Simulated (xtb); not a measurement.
**C2H6FNOSi (SMILES C=C[Si](N)(O)F): GFN0-xTB**

What is the vertical singlet–triplet gap of C2H6FNOSi at GFN0-xTB? 

Program for the calculation: xtb 6.7.1.

21 further runs of the same task are left out: 21 set aside as unsound or not needed.

### 1 The molecule

The species is C2H6FNOSi (12 atoms), meant as a singlet with charge 0. As SMILES, `C=C[Si](N)(O)F`. The shape is that of a PBE0-D4/def2-TZVP optimisation. This is one conformer, not always the lowest.

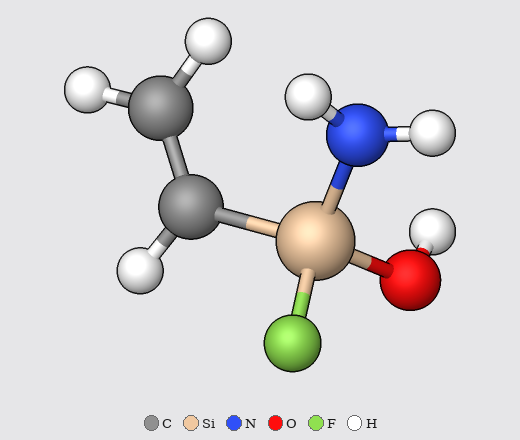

The structure, seen from a chosen angle (carbon grey, silicon light orange, nitrogen blue, oxygen red, fluorine green, hydrogen white).

### 2 Energy and forces at GFN0-xTB

Contents of geom.xyz:

```xyz
12

C     -0.233200     1.783400    -0.671000
C     -0.713500     1.005800     0.296800
Si    -0.131200    -0.721300     0.596100
N      1.406100    -0.924200    -0.100100
O     -1.132100    -1.888600     0.038000
F     -0.166900    -0.955100     2.174100
H     -0.596500     2.793900    -0.837000
H      0.547700     1.436800    -1.342200
H     -1.499300     1.406400     0.935400
H      1.776100    -1.851900    -0.233000
H      2.141700    -0.259700     0.077600
H     -1.321800    -1.880700    -0.900800
```

Launch:

```console
$ xtb --grad --gfn 0 --uhf 0 -- geom.xyz | tee run.log
```

The program printed:

```text
* xtb version 6.7.1
[...]
          :  # basis functions                  42          :
[...]
          :  # electrons                        36          :
[...]
 Zeroth order Hamiltonian       ...        0 min,  0.000 sec ( 14.338%)
[...]
         ::                     SUMMARY                     ::
         :::::::::::::::::::::::::::::::::::::::::::::::::::::
         :: total energy             -19.395192046633 Eh    ::
         :: gradient norm              0.042916825436 Eh/a0 ::
         :: HOMO-LUMO gap              4.221915834636 eV    ::
         ::.................................................::
         :: H0 energy                -19.406578943905 Eh    ::
         :: repulsion energy           0.241068194175 Eh    ::
         :: electrostat energy        -0.226244426849 Eh    ::
         :: -> Gsolv                   0.000000000000 Eh    ::
         ::    -> Gsasa                0.000000000000 Eh    ::
         ::    -> Gshift               0.000000000000 Eh    ::
         :: dispersion energy         -0.003436868285 Eh    ::
         :: short-range corr.         -0.000000001768 Eh    ::
         :: add. restraining           0.000000000000 Eh    ::
         :: total charge               0.000000000000 e     ::
         :::::::::::::::::::::::::::::::::::::::::::::::::::::
[...]
        18        2.0000           -0.4319533             -11.7540 (HOMO)
        19                         -0.2768008              -7.5321 (LUMO)
[...]
     #   Z          covCN         q      C6AA      α(0)
     1   6 C        2.857    -0.235    36.175     9.827
     2   6 C        2.786    -0.282    37.717    10.028
     3  14 Si       3.211     0.943   152.534    25.073
     4   7 N        2.542    -1.319    70.542    12.572
     5   8 O        1.575    -0.649    26.235     6.925
     6   9 F        0.705    -0.263    11.962     3.985
     7   1 H        0.925     0.154     1.367     1.828
     8   1 H        0.925     0.185     1.179     1.698
     9   1 H        0.925     0.176     1.228     1.733
    10   1 H        0.861     0.477     0.362     0.942
    11   1 H        0.861     0.455     0.390     0.979
    12   1 H        0.812     0.358     0.568     1.183
[...]
     #   Z sym  total        # sym  WBO       # sym  WBO       # sym  WBO
 ---------------------------------------------------------------------------
     1   6 C    3.990 --     2 C    1.976     8 H    0.976     7 H    0.975
     2   6 C    3.911 --     1 C    1.976     9 H    0.964     3 Si   0.931
     3  14 Si   4.187 --     5 O    1.134     4 N    1.027     6 F    0.982
                             2 C    0.931
     4   7 N    3.006 --     3 Si   1.027    11 H    0.963    10 H    0.959
     5   8 O    2.183 --     3 Si   1.134    12 H    0.975
     6   9 F    1.039 --     3 Si   0.982
     7   1 H    0.990 --     1 C    0.975
     8   1 H    0.990 --     1 C    0.976
     9   1 H    0.992 --     2 C    0.964
    10   1 H    0.979 --     4 N    0.959
    11   1 H    0.974 --     4 N    0.963
    12   1 H    0.982 --     5 O    0.975
[...]
          | TOTAL ENERGY              -19.395192046633 Eh   |
          | GRADIENT NORM               0.042916825436 Eh/α |
          | HOMO-LUMO GAP               4.221915834636 eV   |
           -------------------------------------------------
[...]
```

Standard error:

```text
normal termination of xtb
```

Wall time 0.038 s (1 thread of AMD EPYC 9R45 (Zen 5), shared host).

### 3 The triplet, same level

Contents of coord:

```
$coord angs
    -0.2332000     1.7834000    -0.6710000  C
    -0.7135000     1.0058000     0.2968000  C
    -0.1312000    -0.7213000     0.5961000  Si
     1.4061000    -0.9242000    -0.1001000  N
    -1.1321000    -1.8886000     0.0380000  O
    -0.1669000    -0.9551000     2.1741000  F
    -0.5965000     2.7939000    -0.8370000  H
     0.5477000     1.4368000    -1.3422000  H
    -1.4993000     1.4064000     0.9354000  H
     1.7761000    -1.8519000    -0.2330000  H
     2.1417000    -0.2597000     0.0776000  H
    -1.3218000    -1.8807000    -0.9008000  H
$end
```

Launch:

```console
$ xtb coord --gfn0 --grad --json -c 0 --uhf 2 > xtb.out 2> xtb.err
```

The program printed:

```text
* xtb version 6.7.1
[...]
[WARNING] Please study the warnings concerning your input carefully
-1- prog_main_parseArguments: The use of '--gfn0' is discouraged, please use '--gfn 0' next time
########################################################################
[...]
          :  # basis functions                  42          :
[...]
          :  # electrons                        36          :
[...]
 Zeroth order Hamiltonian       ...        0 min,  0.000 sec ( 13.315%)
[...]
         ::                     SUMMARY                     ::
         :::::::::::::::::::::::::::::::::::::::::::::::::::::
         :: total energy             -19.240086428369 Eh    ::
         :: gradient norm              0.155338916576 Eh/a0 ::
         :: HOMO-LUMO gap              2.422773371593 eV    ::
         ::.................................................::
         :: H0 energy                -19.251473325641 Eh    ::
         :: repulsion energy           0.241068194175 Eh    ::
         :: electrostat energy        -0.226244426849 Eh    ::
         :: -> Gsolv                   0.000000000000 Eh    ::
         ::    -> Gsasa                0.000000000000 Eh    ::
         ::    -> Gshift               0.000000000000 Eh    ::
         :: dispersion energy         -0.003436868285 Eh    ::
         :: short-range corr.         -0.000000001768 Eh    ::
         :: add. restraining           0.000000000000 Eh    ::
         :: total charge               0.000000000000 e     ::
         :::::::::::::::::::::::::::::::::::::::::::::::::::::
[...]
        19        1.0000           -0.2768008              -7.5321 (HOMO)
        20                         -0.1877655              -5.1094 (LUMO)
[...]
     #   Z          covCN         q      C6AA      α(0)
     1   6 C        2.857    -0.235    36.175     9.827
     2   6 C        2.786    -0.282    37.717    10.028
     3  14 Si       3.211     0.943   152.534    25.073
     4   7 N        2.542    -1.319    70.542    12.572
     5   8 O        1.575    -0.649    26.235     6.925
     6   9 F        0.705    -0.263    11.962     3.985
     7   1 H        0.925     0.154     1.367     1.828
     8   1 H        0.925     0.185     1.179     1.698
     9   1 H        0.925     0.176     1.228     1.733
    10   1 H        0.861     0.477     0.362     0.942
    11   1 H        0.861     0.455     0.390     0.979
    12   1 H        0.812     0.358     0.568     1.183
[...]
     #   Z sym  total        # sym  WBO       # sym  WBO       # sym  WBO
 ---------------------------------------------------------------------------
     1   6 C    3.542 --     2 C    1.510     8 H    0.968     7 H    0.952
     2   6 C    3.659 --     1 C    1.510     3 Si   0.963     9 H    0.952
                             5 O    0.176
     3  14 Si   4.205 --     5 O    1.092     4 N    1.028     6 F    0.990
                             2 C    0.963
     4   7 N    3.017 --     3 Si   1.028    11 H    0.962    10 H    0.959
     5   8 O    2.449 --     3 Si   1.092    12 H    0.974     2 C    0.176
                             6 F    0.111
     6   9 F    1.185 --     3 Si   0.990     5 O    0.111
     7   1 H    0.987 --     1 C    0.952
     8   1 H    0.989 --     1 C    0.968
     9   1 H    0.991 --     2 C    0.952
    10   1 H    0.979 --     4 N    0.959
[...]
          | TOTAL ENERGY              -19.240086428369 Eh   |
          | GRADIENT NORM               0.155338916576 Eh/α |
          | HOMO-LUMO GAP               2.422773371593 eV   |
           -------------------------------------------------
[...]
```

Standard error:

```text
normal termination of xtb
```

It took 0.034 s on 1 thread of AMD EPYC 9R45 (Zen 5), shared host.

### 4 Outcome

Level: GFN0-xTB.

```
                                        quantity         value
                           singlet: total energy  -19.39519 Eh
                          singlet: dipole moment        3.11 D
                            singlet: HOMO energy     -11.75 eV
                            singlet: LUMO energy      -7.53 eV
                          singlet: HOMO–LUMO gap       4.22 eV
                      singlet: dispersion energy  -9.02 kJ/mol
               singlet: largest force on an atom    1.542 eV/Å
         singlet: mean polarisability (D4 model)    76.8 bohr³
                           triplet: total energy  -19.24009 Eh
                          triplet: dipole moment        8.88 D
            triplet: HOMO energy (partly filled)      -7.53 eV
                            triplet: LUMO energy      -5.11 eV
                      triplet: dispersion energy  -9.02 kJ/mol
               triplet: largest force on an atom    5.617 eV/Å
         triplet: mean polarisability (D4 model)    76.8 bohr³
vertical energy of the triplet above the singlet      4.221 eV
```

The method runs without spin polarisation, so open shells lack the exchange term that lowers high spin: such gaps come out too high and can have the wrong sign. The largest force (singlet) is 1.54 eV/Å: the shape isn't a stationary point for this species at this level. At this shape the triplet lies 4.22 eV (407 kJ/mol) above the singlet.
